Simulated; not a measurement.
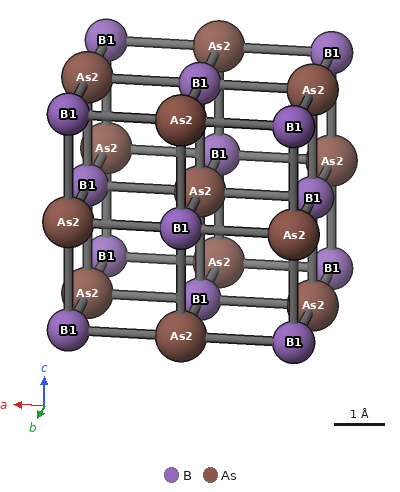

The structure as given in the input (ball-and-stick view of the cell 4 times as large as that of the calculation, set on its symmetry axes, seen at an oblique angle; atoms are numbered from 1 in the order of the input). An atom can appear more than once, as a periodic image.

# Run report: BAs, single-point calculation

- system: BAs (2 atoms in the cell)
- method: DFT, PBEsol, plane waves, PAW, no spin polarisation

The structure was built on a prototype by a generator. The geometry comes from this level: r2SCAN. It belongs to a series of runs on one base structure; here: scf.occupations = gaussian 0.2. Figures and captions count atoms from 1; the log counts them from 0 in places.

The program's output:
```
scf.n_extra_bands = 4 over 9 filled bands (N_el = 18.0): the run solves 13 bands
Engine: dft, aarch64-unknown-linux-gnu
Pseudopotentials: kind: paw
Pseudopotential: B, paw, valence charge 3, recommended cutoff 420 eV (normal), B.paw
Pseudopotential: As, paw, valence charge 15, recommended cutoff 420 eV (normal), As.paw
Functional definition: PBEsol
  exchange = pbesol_x
  correlation = pbesol_c
Crystal: 2 atoms, lattice volume = 24.502 Å³
Basis set: ecut = 420 eV, 531 PW (Γ), exchange–correlation on 48×48×48 points (8 copies of the dense FFT grid, shifted against one another)
Bands: 13, of which v1, the nominal top of the filled ones, is band 9 counted from 1 (8 counted from 0)
Symmetry: 48 space group operations
Space group: Fm-3m (ITA 225), of the structure as read, at distance tolerance 2.9e-5 Å
k-points: 16 of 216
Non-local potential: B, projectors of the file, l = 0: 2, l = 1: 2, l = 2: 1
Non-local potential: As, projectors of the file, l = 0: 2, l = 1: 2, l = 2: 3, l = 3: 1
PAW form: soft (Blöchl's): semilocal exchange-correlation on the pseudo side does not see the compensation charge
PAW frozen core: B, regenerated for the run's functional, and the local potential with it (the file was generated under x = pbe(κ = 0.804, μ = 0.2195149727645171), c = pbe(β = 0.06672455060314922))
PAW frozen core: As, regenerated for the run's functional, and the local potential with it (the file was generated under x = pbe(κ = 0.804, μ = 0.2195149727645171), c = pbe(β = 0.06672455060314922))
PAW one-centre angular grid: B, 110 points (default); XC on 64 Gauss nodes
PAW one-centre angular grid: As, 590 points (default); XC on 64 Gauss nodes
Initial density: superposition of atomic densities (neutral atoms: chi_scale 0, normalization atom), corrected by the library's trained network
Initial wavefunctions: pseudopotential atomic-orbital guess
Functional: x = pbesol(κ = 0.804, μ = 0.12345679012345678), c = pbesol(β = 0.046)
SCF iter   1: F=—  HF=-4964.033158 eV  |F-HF|=—  |Δ(HF+E_count)|=         —  Δρ=5.95e-3  dr2=1.11e-2  ethr=1.77e-3  ⟨swp⟩=5.0  Hψ=1056  notcnv=0
preconditioner: auto → none  [metal: Δε(μ)=0.186 eV  Ē_g=11.884 eV  σ=0.200 eV  W_gap=0.43  n_scr=8 (ndim 8)  ℏωp=21.2 eV  f_vac=0.000  D(μ)=1.90/eV (n_scr^D=14)  sad-step TF]
SCF iter   2: F=—  HF=-4964.030510 eV  |F-HF|=—  |Δ(HF+E_count)|=   2.65e-3  Δρ=2.57e-3  dr2=1.99e-3  ethr=6.14e-5  ⟨swp⟩=1.0  Hψ=336  notcnv=0
SCF iter   3: F=—  HF=-4964.029995 eV  |F-HF|=—  |Δ(HF+E_count)|=   5.16e-4  Δρ=4.22e-4  dr2=4.44e-5  ethr=1.11e-5  ⟨swp⟩=2.7  Hψ=336  notcnv=0
SCF iter   4: F=—  HF=-4964.029979 eV  |F-HF|=—  |Δ(HF+E_count)|=   1.58e-5  Δρ=1.34e-4  dr2=3.01e-6  ethr=2.46e-7  ⟨swp⟩=2.0  Hψ=347  notcnv=0
SCF iter   5: F=—  HF=-4964.029978 eV  |F-HF|=—  |Δ(HF+E_count)|=   5.47e-7  Δρ=3.14e-5  dr2=2.83e-7  ethr=1.67e-8  ⟨swp⟩=2.5  Hψ=355  notcnv=0
SCF iter   6: F=-4964.029978 eV  HF=-4964.029978 eV  |F-HF|=5.52e-9  |Δ(HF+E_count)|=   1.45e-7  Δρ=3.97e-6  dr2=4.57e-9  ethr=5.56e-10  ⟨swp⟩=4.4  Hψ=714  notcnv=0
SCF 1 converged in 6 iterations: F = -4964.029978 eV  dr2 = 4.57e-9
  greatest PAW one-centre occupation: 0.999 electrons in one spin orbital (limit 2), on the As atom at site 1 (counted from 0), in its partial waves of l = 2
SCF converged after 6 iterations
Free energy (F): -4964.029978 eV
Harris-Foulkes:  -4964.029978 eV  (|F-HF|=5.52e-9)
Internal energy: -4963.992445 eV  (E = F + TS)
E sigma→0 (E₀):  -4964.011211 eV
Entropy (-TS):   -0.037533 eV (-18.767 meV/atom)
Fermi energy:    12.784292 eV
--- Per-component energies (eV) ---
  E_band       = -180.325682
  E_kinetic    = 147.862576
  E_local      = -1516.678964  (includes V_loc(G=0)·N_el)
  E_nonlocal   = -654.902628
  E_hartree    = 866.445482
  E_xc         = -110.113709
  E_vxc        = -116.708915  (∫ρ·V_xc dr)
  E_paw        = -1869.069159  (= ΣΔE_a)
  E_vpaw       = 227.208601  (= ΣTr[D̂ρ^β])
  E_aug_tail   = 0.000008  (compensation charges beyond the density's cutoff)
  E_ewald      = -1828.517189
  E_core_change = 0.981140  (= ΣΔE_core)
  E_smearing   = -0.037533  (= −TS)
  E_closure    = 0.000000  (closes the sum)
  Σ components = -4964.029978   (vs F -4964.029978, Δ=0.00e0)
--- Forces (eV/Å), atoms counted from 1 ---
  atom   1  B     -0.00000000     0.00000000     0.00000000
  atom   2  As     0.00000000    -0.00000000     0.00000000
  max |Σ_I F_I| component: 5.59e-31 eV/Å
--- Stress (GPa, compression-positive) ---
       -3.455174       0.000000       0.000000
        0.000000      -3.455174      -0.000000
       -0.000000      -0.000000      -3.455174
  P = ⅓ Tr σ = -3.4552 GPa (-34.552 kbar)
--- Band table (eV; the first three rows and the last of 16) ---
  k-point 0: bands = ["-23.2248", "-23.2248", "-23.2248", "-23.2243", "-23.2243", "-3.1592", "12.7706", "12.7706", "12.7706", "16.2790", "20.4420", "20.4420", "20.4420"]
  k-point 1: bands = ["-23.2259", "-23.2259", "-23.2240", "-23.2211", "-23.2211", "-2.6303", "9.8457", "12.7527", "12.7527", "17.2223", "18.4439", "18.4439", "19.7104"]
  k-point 2: bands = ["-23.2290", "-23.2290", "-23.2227", "-23.2140", "-23.2140", "-1.0935", "5.7179", "13.0097", "13.0097", "15.8265", "15.8265", "17.0483", "18.6677"]
  k-point 15: bands = ["-23.2334", "-23.2257", "-23.2197", "-23.2124", "-23.2057", "2.3566", "5.5603", "6.3573", "7.4656", "13.7131", "19.3837", "19.3940", "23.9227"]
```

This output came from the following input.

Input:
```yaml
crystal:
  lattice:
    - [0.0, 2.3052873177, 2.3052873177]
    - [2.3052873177, 0.0, 2.3052873177]
    - [2.3052873177, 2.3052873177, 0.0]
  atoms:
    - { symbol: B, position: [0.0, 0.0, 0.0] }
    - { symbol: As, position: [0.5, 0.5, 0.5] }
kpoints:
  mp_grid: { grid: [6, 6, 6] }
hamiltonian:
  xc: pbesol
scf:
  occupations: { method: gaussian, width: 0.2 }
  n_extra_bands: 4
output:
  forces: true
  stress: true
  eigenvalues: true
```

Launched with:
```bash
dft run input.yaml --threads 4 --pin off --max-ram 3686MiB --backend cpu --events-out ev --progress --plain --runs-dir out
```

Summary:

| quantity | value |
| --- | --- |
| outcome | converged |
| space group (tolerance 0.01 Å) | Fm-3m (225) |
| electrons treated | 18 |
| free energy | −4964.0300 eV |
| Fermi energy | 12.784 eV |
| band gap | none (metallic) |
| pressure | −3.46 GPa |
| largest force (length of the vector) | under 0.001 eV/Å |
| hardware | 4 threads of Arm Neoverse N1, 112 GiB of memory available, shared host |
| wall time | 0.53 s (CPU time 1.2 s) |
| peak memory | 0.27 GiB |

Notes:

Settings chosen away from the usual ones: scf.occupations = gaussian 0.2.
